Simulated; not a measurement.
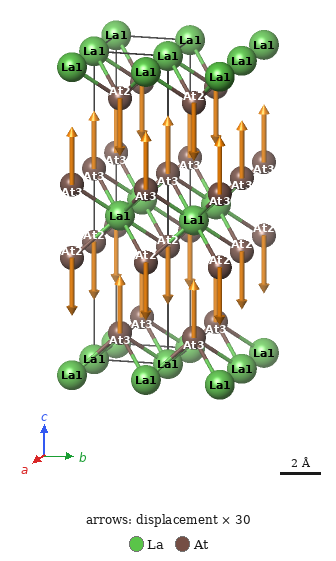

This is a relaxation of solid LaAt$_{2}$ (built on the LaI2-type type) (coarse preliminary run). The starting structure is drawn; orange arrows show the displacements (the part carried along by the change of the cell is left out), 30 times their true length.

A ball-and-stick model of the conventional cell (2 times the calculation's cell), repeated 2 × 2 × 1 with one cell outlined, seen slightly off an axis. Lengths and directions refer to the drawn axes.

Case: volume 41.085 Å^3/atom.

These are results of DFT PBEsol, scalar-relativistic, plane waves, PAW, not measurements. Settings: plane-wave cutoff 600 eV; k-point mesh 6 × 6 × 6; occupations gaussian; smearing width 0.05 eV; no spin polarisation; cell relaxed at fixed volume; force threshold 0.04 eV/Å; at most 40 steps.

Which element moves most?

Astatine: up to 0.10 Å, against 0.00 Å for lanthanum.

Describe the change and its energy.

The largest moves relative to the cell, 0.10 Å, are those of At2 and At3. At2 goes along −c. La stays in place. The drawn cell changes at constant volume: a = b 3.921 → 3.980 Å (+1.5 %), c 16.035 → 15.563 Å (−2.9 %). Near-neighbour distances that change, for instance: La1–At2 3.367 → 3.427 Å. The space group stays I4/mmm (No. 139). The energy falls by 38.2 meV per cell of the calculation in 2 accepted moves (3 points after the start). Largest force component: 0.29 eV/Å at the start, 0.035 eV/Å at the end. The pressure goes from 1.39 to −0.45 GPa. The SCF was repeated once at an unchanged geometry on a basis and grid sized afresh for the cell, which shifted the energy by 0.5 meV per cell of the calculation at most. The run took roughly 80 core-seconds on a shared host.

Limits of the set-up: the cutoff lies below the recommended one.
